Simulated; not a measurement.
# BrGe2H5O···H2: what the fields show

Input file:

```
crystal:
  periodic: [false, false, false]
  atoms:
    - { symbol: Ge, position_ang: [0.0, 0.0, 0.0] }
    - { symbol: H, position_ang: [0.0, 0.0, 1.9] }
    - { symbol: Ge, position_ang: [2.2632, 0.0, -0.7992] }
    - { symbol: H, position_ang: [2.7487, -1.4611, -0.9782] }
    - { symbol: H, position_ang: [2.3309, 0.7367, -2.1612] }
    - { symbol: H, position_ang: [3.1736, 0.7244, 0.225] }
    - { symbol: H, position_ang: [-0.73, 1.2648, -0.5162] }
    - { symbol: O, position_ang: [-0.8337, -1.4443, -0.5894] }
    - { symbol: H, position_ang: [-1.2883, -1.91, 0.183] }
    - { symbol: Br, position_ang: [1.4092, -2.1399, 0.8514] }
    - { symbol: H, position_ang: [0.5283, -0.8023, 1.9922] }
basis:
  gaussian: { orbitals: def2-SVP }
hamiltonian:
  xc: hf
relax:
  f_tol: 0.15
  max_steps: 25
  restrain:
    - { distance: [0, 9], at: 2.4, k: 30.0 }
    - { distance: [10, 1], at: 0.66, k: 30.0 }
    - { distance: [0, 1], at: 2.75, k: 30.0 }
    - { distance: [10, 9], at: 2.75, k: 30.0 }
output:
  orbitals: {}
```

Command:

```sh
dft run input.yaml --threads 4 --pin off --max-ram 5120MiB --backend cpu --events-out ev --progress --plain --runs-dir out
```

The fields are those of the run's last geometry, not of the input's.

Not at a stationary point (largest force 1.6 eV/Å).

The calculation used an electronic-structure code, RHF/def2-SVP.

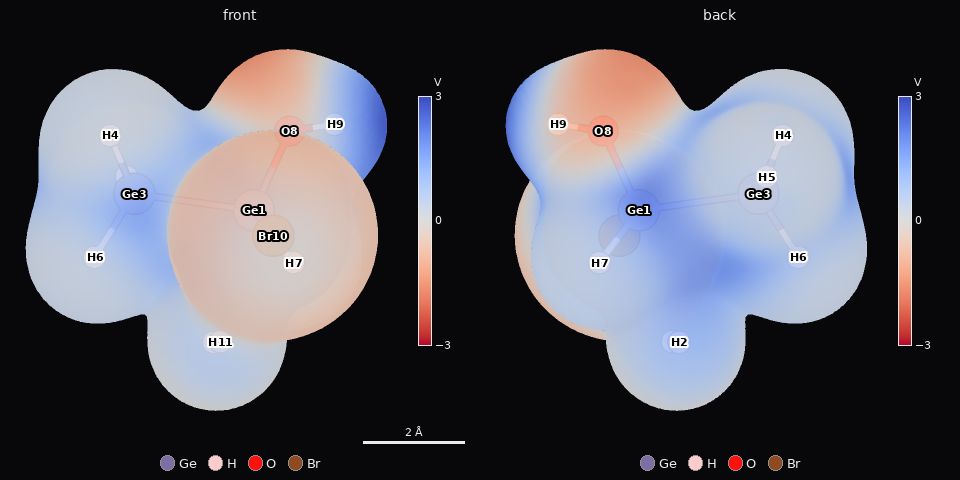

Figure 1. The electrostatic potential painted on the density surface at 0.002 e/bohr³, seen from the front and from behind; the colour scale runs from red (negative) to blue (positive).

Describe the electrostatic potential map.

Answer. The most negative region (about −1.5 V) lies over O8, the most positive (about +2.6 V) over H9. O8 is a likely acceptor of a hydrogen bond.

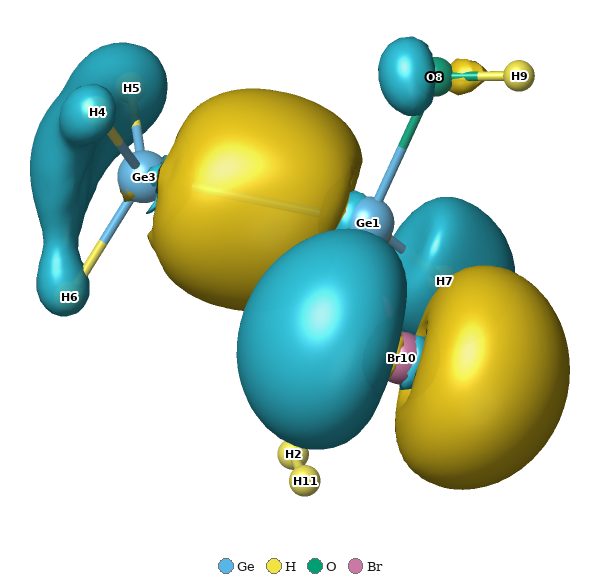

Figure 2. The HOMO at ±0.1 Å⁻³ᐟ² (yellow and cyan are the two phases), seen at a tilt.

Where does this orbital lie, and at what energy?

Answer. Its weight (Hirshfeld) is mainly on Br10 (about 50 %), Ge3 (about 20 %) and Ge1 (about 15 %). Its energy is −10.59 eV.

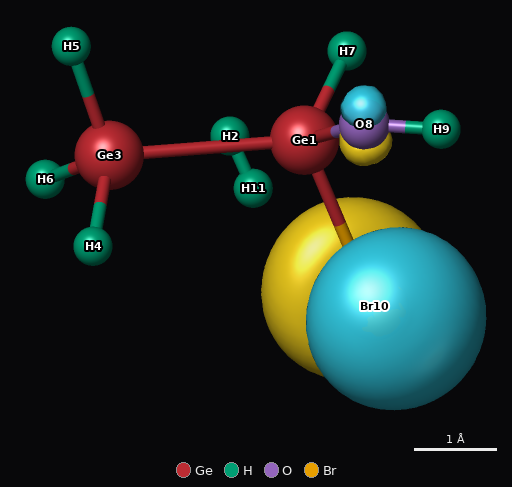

Figure 3. The HOMO−1 at ±0.15 Å⁻³ᐟ² (yellow and cyan are the two phases), seen from one side.

What is the character of this orbital?

Answer. By Hirshfeld shares it lies mainly on Br10 (about 90 %); largely a lone pair of Br10. Its energy is −11.12 eV.

Time and hardware: a run of the calculation behind this (11 atoms in its input) took 34 s of wall time on 4 threads of Arm Neoverse V2, with a peak memory of 0.46 GiB. The host was shared, and the program was a development build.
